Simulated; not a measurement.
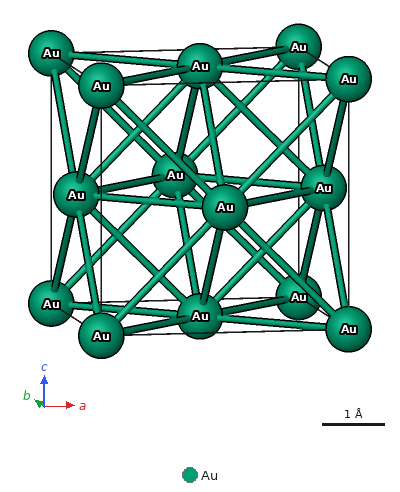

*The structure (ball-and-stick view of the cell 4 times as large as that of the calculation, set on its symmetry axes, seen slightly off an axis). An atom can appear more than once, as a periodic image.*

Near neighbours in the periodic cell (some may lie outside the picture): Au has 12 Au at 2.88 Å.

Run report: Au, single-point calculation

System: Au (Fm-3m, 1 atom in the cell).
Method: DFT, PBEsol, plane waves, PAW, no spin polarisation.

### Log
```
Engine: dft, aarch64-unknown-linux-gnu
Pseudopotentials: kind: paw
Pseudopotential: Au, paw, valence charge 19, recommended cutoff 420 eV (normal), Au.paw
Functional definition: PBEsol
  exchange = pbesol_x
  correlation = pbesol_c
Crystal: 1 atoms, lattice volume = 16.979 Å³
Basis set: ecut = 699.3326265218916 eV, 725 PW (Γ), exchange–correlation on 50×50×50 points (8 copies of the dense FFT grid, shifted against one another)
Bands: 14, of which v1, the nominal top of the filled ones, is band 10 counted from 1 (9 counted from 0)
Symmetry: 48 space group operations
Space group: Fm-3m (ITA 225), of the structure as read, at distance tolerance 2.6e-5 Å
k-points: 104 of 2744
Non-local potential: Au, projectors of the file, l = 0: 3, l = 1: 2, l = 2: 2, l = 3: 1
PAW form: soft (Blöchl's): semilocal exchange-correlation on the pseudo side does not see the compensation charge
PAW frozen core: Au, regenerated for the run's functional, and the local potential with it (the file was generated under x = pbe(κ = 0.804, μ = 0.2195149727645171), c = pbe(β = 0.06672455060314922))
PAW one-centre angular grid: Au, 590 points (default); XC on 64 Gauss nodes
Initial density: superposition of atomic densities (neutral atoms: chi_scale 0, normalization atom), corrected by the library's trained network
Initial wavefunctions: pseudopotential atomic-orbital guess
Functional: x = pbesol(κ = 0.804, μ = 0.12345679012345678), c = pbesol(β = 0.046)
SCF iter   1: F=—  HF=-13007.100449 eV  |F-HF|=—  |Δ(HF+E_count)|=         —  Δρ=6.19e-3  dr2=6.15e-3  ethr=1.77e-3  ⟨swp⟩=4.9  Hψ=7540  notcnv=0
preconditioner: auto → none  [insulator: Δε(μ)=0.140 eV  Ē_g=15.995 eV  σ=0.050 eV  W_gap=0.95  n_scr=8 (ndim 8)  ℏωp=29.9 eV  f_vac=0.000  D(μ)=0.10/eV (n_scr^D=0)  ε∞_Penn≈4.5]
SCF iter   2: F=—  HF=-13007.098798 eV  |F-HF|=—  |Δ(HF+E_count)|=   1.65e-3  Δρ=2.05e-3  dr2=3.55e-4  ethr=3.24e-5  ⟨swp⟩=2.3  Hψ=3154  notcnv=0  defer=33
SCF iter   3: F=—  HF=-13007.098682 eV  |F-HF|=—  |Δ(HF+E_count)|=   1.16e-4  Δρ=8.12e-4  dr2=2.62e-5  ethr=1.87e-6  ⟨swp⟩=2.3  Hψ=2148  notcnv=0  defer=33
SCF iter   4: F=—  HF=-13007.098685 eV  |F-HF|=—  |Δ(HF+E_count)|=   3.83e-6  Δρ=6.82e-5  dr2=1.34e-7  ethr=1.38e-7  ⟨swp⟩=3.0  Hψ=2220  notcnv=0  defer=33
iter 5 did not close the SCF: its close was put off for the readings that it lacked (scf_convergence_deferred on its scf_iter line)
SCF iter   5: F=-13007.098686 eV  HF=-13007.098686 eV  |F-HF|=1.24e-9  |Δ(HF+E_count)|=   2.11e-7  Δρ=7.15e-6  dr2=1.42e-9  ethr=7.07e-10  ⟨swp⟩=2.4  Hψ=1906  notcnv=0  defer=33
SCF iter   6: F=-13007.098686 eV  HF=-13007.098686 eV  |F-HF|=1.27e-11  |Δ(HF+E_count)|=   1.35e-9  Δρ=7.15e-7  dr2=1.14e-11  ethr=7.47e-12  ⟨swp⟩=1.3  Hψ=4260  notcnv=0
SCF 1 converged in 6 iterations: F = -13007.098686 eV  dr2 = 1.14e-11
  greatest PAW one-centre occupation: 1.001 electrons in one spin orbital (limit 2), on the Au atom at site 0 (counted from 0), in its partial waves of l = 0
SCF converged after 6 iterations
Free energy (F): -13007.098686 eV
Harris-Foulkes:  -13007.098686 eV  (|F-HF|=1.27e-11)
Internal energy: -13007.098578 eV  (E = F + TS)
E sigma→0 (E₀):  -13007.098632 eV
Entropy (-TS):   -0.000108 eV (-0.108 meV/atom)
Fermi energy:    20.499016 eV
--- Per-component energies (eV) ---
  E_band       = -208.719539
  E_kinetic    = 604.791053
  E_local      = -1700.487265  (includes V_loc(G=0)·N_el)
  E_nonlocal   = 77.538832
  E_hartree    = 723.832105
  E_xc         = -226.661633
  E_vxc        = -274.714244  (∫ρ·V_xc dr)
  E_paw        = -9565.664679  (= ΣΔE_a)
  E_vpaw       = -363.512140  (= ΣTr[D̂ρ^β])
  E_aug_tail   = 0.000066  (compensation charges beyond the density's cutoff)
  E_ewald      = -2920.756535
  E_core_change = 0.309479  (= ΣΔE_core)
  E_smearing   = -0.000108  (= −TS)
  E_closure    = 0.000000  (closes the sum)
  Σ components = -13007.098686   (vs F -13007.098686, Δ=0.00e0)
--- Forces (eV/Å), atoms counted from 1 ---
  atom   1  Au     0.00000000     0.00000000    -0.00000000
  max |Σ_I F_I| component: 2.47e-32 eV/Å
--- Stress (GPa, compression-positive) ---
        0.367589       0.000000      -0.000000
        0.000000       0.367589      -0.000000
        0.000000       0.000000       0.367589
  P = ⅓ Tr σ = 0.3676 GPa (3.676 kbar)
```

This output came from the following input.

### The input
```yaml
crystal:
  lattice:
    - [0.0, 2.0399988786, 2.0399988786]
    - [2.0399988786, 0.0, 2.0399988786]
    - [2.0399988786, 2.0399988786, 0.0]
  atoms:
    - { symbol: Au, position: [0.0, 0.0, 0.0] }
basis:
  ecutwfc: "51.4 Ry"
  ecutrho_ratio: 4
kpoints:
  mp_grid: { grid: [14, 14, 14] }
hamiltonian:
  xc: pbesol
scf:
  occupations: { method: gaussian, width: 0.05 }
output:
  forces: true
  stress: true
```

Launched with:
```bash
dft run input.yaml --threads 4 --pin off --max-ram 9216MiB --backend cpu --events-out ev --progress --plain --runs-dir out
```

### Summary

- outcome: converged
- space group (tolerance 0.01 Å): Fm-3m (225)
- electrons treated: 19
- free energy: −13007.0987 eV
- Fermi energy: 20.499 eV
- pressure: 0.37 GPa
- largest force (length of the vector): under 0.001 eV/Å
- hardware: 4 threads of Arm Neoverse V2, 24 GiB of memory available, shared host
- wall time: 0.72 s (CPU time 2.2 s)
- peak memory: 0.32 GiB

Settings chosen away from the usual ones: basis.ecutwfc = "51.4 Ry". Spin–orbit coupling is left out, which matters for Au.
